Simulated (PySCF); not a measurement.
**Run report: C₂H₈ClSi₂, geometry relaxation**

- system: C₂H₈ClSi₂, multiplicity 2, SMILES C[Si](Cl)C[SiH3]
- method: PBE0-D3(BJ)/def2-SVP geometry optimisation, gas phase (PySCF 2.14.0)

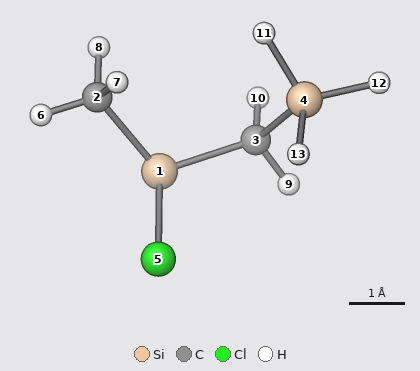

Fig. 1: The structure as given in the input (ball-and-stick view, seen at a tilt; atoms are numbered from 1 in the order of the input). Bond lengths as drawn: Cl–Si 2.05 Å, C–H 1.07 to 1.10 Å, C–Si 1.87 to 1.95 Å and H–Si 1.44 to 1.48 Å.

**Results in brief**

| quantity | value |
| --- | --- |
| outcome | converged |
| total energy | −1119.366893 hartree |
| ⟨S²⟩ | 0.752 |
| dipole moment | 2.03 D |
| point group | C1 |
| hardware | 1 CPU thread, shared host |
| wall time | 58 s |
| peak memory | 0.65 GiB |

**Input**
```
{"job": {"xc": "PBE0", "basis": "def2-SVP", "d3": "d3bj", "grid": 2, "kind": "geom", "shake": 0.01}, "charge": 0, "multiplicity": 2}
Si    -1.226088    -0.011487    -0.820475
C     -1.764204     0.714094     0.866515
C      0.596870     0.207939    -1.177265
Si     1.803783    -0.500373     0.174300
Cl    -1.709664    -1.998965    -0.849805
H     -2.833847     0.646363     1.024897
H     -1.253683     0.166146     1.667191
H     -1.466283     1.769453     0.954513
H      0.852850    -0.266763    -2.097555
H      0.843691     1.264720    -1.291528
H      1.568020     0.253314     1.425858
H      3.163360    -0.358228    -0.263783
H      1.435404    -1.903586     0.394540
```

The first line tells a small driver script what to run in PySCF; the rest is the geometry in Å.

Launched with:
```bash
OMP_NUM_THREADS=1 python <driver script> task.json out
```

**What the program printed**
```
step   0  E = -1119.36127099  max force = 0.035541
step   1  E = -1119.36539659  max force = 0.008624
step   2  E = -1119.36658788  max force = 0.003510
step   3  E = -1119.36682848  max force = 0.001496
step   4  E = -1119.36686367  max force = 0.001289
step   5  E = -1119.36688231  max force = 0.000462
step   6  E = -1119.36689331  max force = 0.000448
optimisation converged
```

**Trajectory as extended XYZ (Å, eV, eV/Å), 7 frames, from step=0 to step=6**
```
13
Properties=species:S:1:pos:R:3:forces:R:3 step=0 energy=-30459.37164
Si   -1.2261   -0.0115   -0.8205   -0.2640   1.1592   0.3123
C    -1.7642    0.7141    0.8665    0.8099  -0.0747  -0.5461
C     0.5969    0.2079   -1.1773    0.4530  -0.1153   1.7261
Si    1.8038   -0.5004    0.1743   -1.8276   0.4894  -0.5112
Cl   -1.7097   -1.9990   -0.8498   -0.0969  -0.7777   0.0291
H    -2.8338    0.6464    1.0249   -0.5546  -0.1090   0.0003
H    -1.2537    0.1661    1.6672    0.0492  -0.1520   0.2036
H    -1.4663    1.7694    0.9545    0.0134   0.0528  -0.1023
H     0.8528   -0.2668   -2.0976    0.2004  -0.6328  -1.1834
H     0.8437    1.2647   -1.2915   -0.0654   0.4647  -0.0292
H     1.5680    0.2533    1.4259    0.0871   0.1309   0.2738
H     3.1634   -0.3582   -0.2638    1.1444   0.0700  -0.2887
H     1.4354   -1.9036    0.3945    0.0509  -0.5056   0.1155
13
Properties=species:S:1:pos:R:3:forces:R:3 step=1 energy=-30459.48390
Si   -1.0528    0.1360   -1.1138    0.0736  -0.4434   0.3621
C    -1.8070    0.9038    0.4301   -0.1404   0.0025   0.0149
C     0.8247    0.1323   -0.9674   -0.2773   0.1970  -0.4074
Si    1.5868   -0.6656    0.5549    0.2665   0.0018   0.0150
Cl   -1.6059   -1.9015   -1.1527   -0.0234   0.3067  -0.0458
H    -2.9047    0.8125    0.4584    0.0775   0.0049  -0.0523
H    -1.3986    0.3914    1.3189   -0.0237   0.0069  -0.0316
H    -1.5430    1.9706    0.5004    0.0028   0.0094  -0.0189
H     1.2201   -0.3790   -1.8640    0.0557  -0.0073   0.0900
H     1.1704    1.1812   -1.0324    0.0447  -0.0566   0.0621
H     1.2863    0.1036    1.8029   -0.0772   0.0088  -0.0546
H     3.0634   -0.6295    0.3372    0.0997  -0.0551   0.1155
H     1.1680   -2.0838    0.7493   -0.0784   0.0244  -0.0489
13
Properties=species:S:1:pos:R:3:forces:R:3 step=2 energy=-30459.51632
Si   -1.0443    0.1164   -1.0690    0.0049  -0.1785   0.0317
C    -1.8346    0.9102    0.4412    0.0580  -0.0310   0.0305
C     0.8373    0.1312   -0.9747   -0.0906   0.0462  -0.0877
Si    1.6307   -0.6685    0.5392    0.1245   0.0177  -0.0116
Cl   -1.6395   -1.8976   -1.1473    0.0290   0.1805   0.0247
H    -2.9308    0.8249    0.4297    0.0099  -0.0166  -0.0539
H    -1.4593    0.4087    1.3493   -0.0250   0.0168   0.0281
H    -1.5670    1.9771    0.5002    0.0079  -0.0095  -0.0105
H     1.2302   -0.3790   -1.8713   -0.0174  -0.0021   0.0101
H     1.1818    1.1795   -1.0341   -0.0114  -0.0081   0.0173
H     1.2999    0.1005    1.7779   -0.0433   0.0061  -0.0022
H     3.1177   -0.6508    0.3664   -0.0067  -0.0162   0.0416
H     1.1856   -2.0806    0.7144   -0.0398  -0.0053  -0.0181
13
Properties=species:S:1:pos:R:3:forces:R:3 step=3 energy=-30459.52287
Si   -1.0375    0.1066   -1.0569   -0.0259  -0.0467  -0.0184
C    -1.8227    0.9043    0.4500    0.0545  -0.0062   0.0367
C     0.8397    0.1352   -0.9872    0.0769  -0.0005  -0.0113
Si    1.6335   -0.6637    0.5302   -0.0075  -0.0032   0.0061
Cl   -1.6397   -1.8958   -1.1229    0.0071   0.0295   0.0097
H    -2.9177    0.8173    0.4201   -0.0198   0.0009  -0.0159
H    -1.4598    0.4118    1.3680   -0.0221   0.0102   0.0038
H    -1.5555    1.9715    0.4997   -0.0036   0.0028   0.0046
H     1.2310   -0.3741   -1.8842   -0.0158   0.0031  -0.0149
H     1.1780    1.1850   -1.0434   -0.0178   0.0100  -0.0063
H     1.2654    0.1034    1.7602   -0.0067  -0.0048   0.0047
H     3.1250   -0.6566    0.4025   -0.0205   0.0070  -0.0003
H     1.1680   -2.0727    0.6857    0.0011  -0.0022   0.0014
13
Properties=species:S:1:pos:R:3:forces:R:3 step=4 energy=-30459.52383
Si   -1.0346    0.1015   -1.0538   -0.0268   0.0065  -0.0045
C    -1.8168    0.9034    0.4536    0.0268  -0.0005   0.0070
C     0.8429    0.1353   -0.9930    0.0663  -0.0049  -0.0035
Si    1.6313   -0.6633    0.5276   -0.0275  -0.0042   0.0057
Cl   -1.6380   -1.8981   -1.1115    0.0006  -0.0103   0.0060
H    -2.9124    0.8192    0.4161   -0.0071   0.0049  -0.0050
H    -1.4624    0.4137    1.3760   -0.0114  -0.0012   0.0008
H    -1.5486    1.9705    0.5016   -0.0017   0.0009   0.0030
H     1.2331   -0.3718   -1.8918   -0.0125   0.0020  -0.0058
H     1.1752    1.1871   -1.0489   -0.0122   0.0043  -0.0029
H     1.2482    0.0994    1.7562   -0.0003  -0.0047   0.0012
H     3.1227   -0.6513    0.4137   -0.0019   0.0074  -0.0030
H     1.1671   -2.0736    0.6761    0.0077  -0.0002   0.0010
13
Properties=species:S:1:pos:R:3:forces:R:3 step=5 energy=-30459.52433
Si   -1.0335    0.0969   -1.0518   -0.0070   0.0238   0.0037
C    -1.8121    0.9042    0.4553   -0.0027   0.0053  -0.0100
C     0.8454    0.1344   -0.9973    0.0157  -0.0035  -0.0007
Si    1.6288   -0.6639    0.5260   -0.0157  -0.0020  -0.0006
Cl   -1.6371   -1.9021   -1.0989   -0.0014  -0.0222   0.0035
H    -2.9083    0.8265    0.4112    0.0019   0.0060   0.0023
H    -1.4671    0.4142    1.3809   -0.0019  -0.0073  -0.0019
H    -1.5395    1.9702    0.5030    0.0030  -0.0012   0.0019
H     1.2347   -0.3698   -1.8980   -0.0058  -0.0011   0.0022
H     1.1707    1.1884   -1.0523   -0.0005  -0.0004   0.0018
H     1.2316    0.0913    1.7546    0.0000  -0.0017  -0.0004
H     3.1204   -0.6404    0.4218    0.0069   0.0049   0.0004
H     1.1736   -2.0779    0.6673    0.0075  -0.0005  -0.0022
13
Properties=species:S:1:pos:R:3:forces:R:3 step=6 energy=-30459.52463
Si   -1.0340    0.0933   -1.0503    0.0074   0.0166   0.0042
C    -1.8104    0.9064    0.4548   -0.0173   0.0077  -0.0133
C     0.8460    0.1329   -0.9988   -0.0230   0.0013   0.0021
Si    1.6283   -0.6653    0.5247    0.0011  -0.0005  -0.0031
Cl   -1.6368   -1.9065   -1.0872   -0.0003  -0.0159   0.0026
H    -2.9072    0.8369    0.4062    0.0050   0.0051   0.0040
H    -1.4736    0.4141    1.3821    0.0030  -0.0079  -0.0026
H    -1.5312    1.9707    0.5033    0.0061  -0.0022   0.0014
H     1.2349   -0.3686   -1.9010   -0.0003  -0.0028   0.0036
H     1.1662    1.1885   -1.0523    0.0087  -0.0029   0.0027
H     1.2197    0.0814    1.7547   -0.0015  -0.0004  -0.0006
H     3.1202   -0.6280    0.4269    0.0059   0.0031   0.0029
H     1.1855   -2.0837    0.6588    0.0053  -0.0012  -0.0039
```

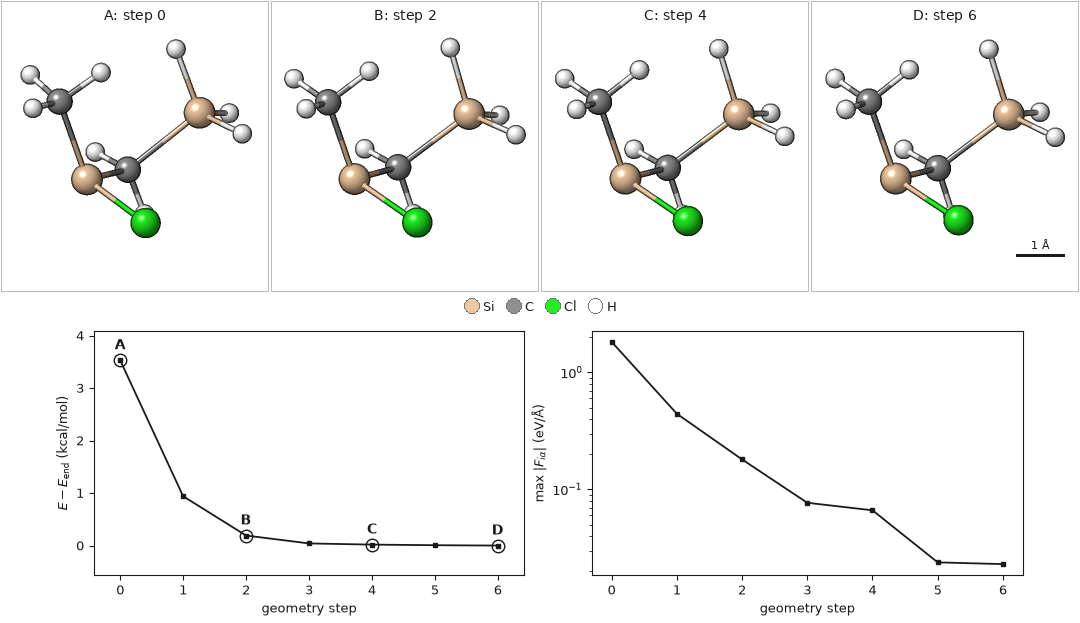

Fig. 2: Frames of the relaxation (ball-and-stick view, seen at a tilt) above the curves, on which the letters mark them (steps are counted from 0).

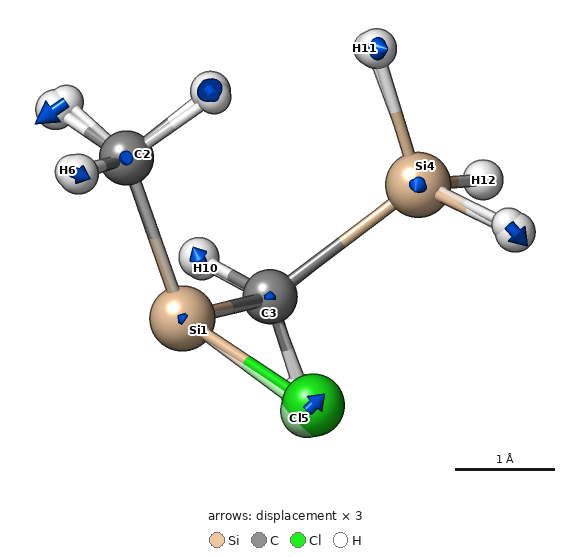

Fig. 3: Start (faint) and end (solid) with the displacements as blue arrows, magnified 3 times (ball-and-stick view, seen at a tilt). The two geometries are laid on each other by the best rigid fit. H8 moves most after the best rigid fit: 0.13 Å. Largest moves by element: H 0.13 Å, Cl 0.09 Å, Si 0.06 Å, C 0.04 Å. Among the contacts that change: Si4–H12 1.435 → 1.496 Å, C3–Si4 1.946 → 1.890 Å, Si1–Cl5 2.046 → 2.089 Å, C3–H9 1.067 → 1.103 Å. Among the angles that change: C3–Si4–H13 107.3° → 110.6°, H12–Si4–H13 112.2° → 109.0°, Si1–C3–H10 110.7° → 108.0°. The energy falls by 3.53 kcal/mol in 6 geometry steps. Largest force component: 1.8 eV/Å at the start, 0.023 eV/Å at the end. (Atoms are counted from 1 in the order of the input.)

Hardware: one thread of Intel Xeon 6975P-C. The machine was shared with other jobs.
